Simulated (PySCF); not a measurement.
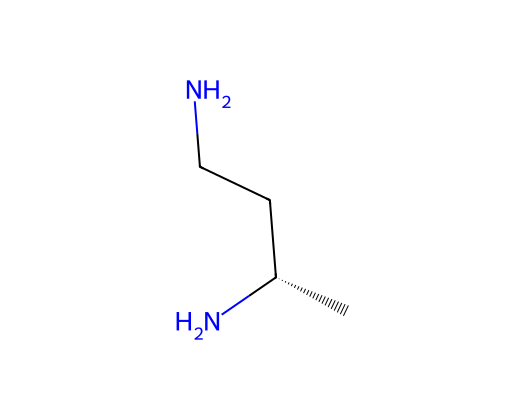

Figure made from data computed with PySCF.

Skeletal drawing of a molecule.

Write the SMILES.

Answer. C[C@H](N)CCN

Give the formula, hydrogens included.

Answer. C4H12N2.

An optimisation with PBE0-D3(BJ)/def2-SVP gave a structure of which point group?

Answer. C1.

Cost: the PBE0-D3(BJ)/def2-SVP geometry optimisation behind this (18 atoms in its input) took 34 s of wall time on one thread (processor not recorded).
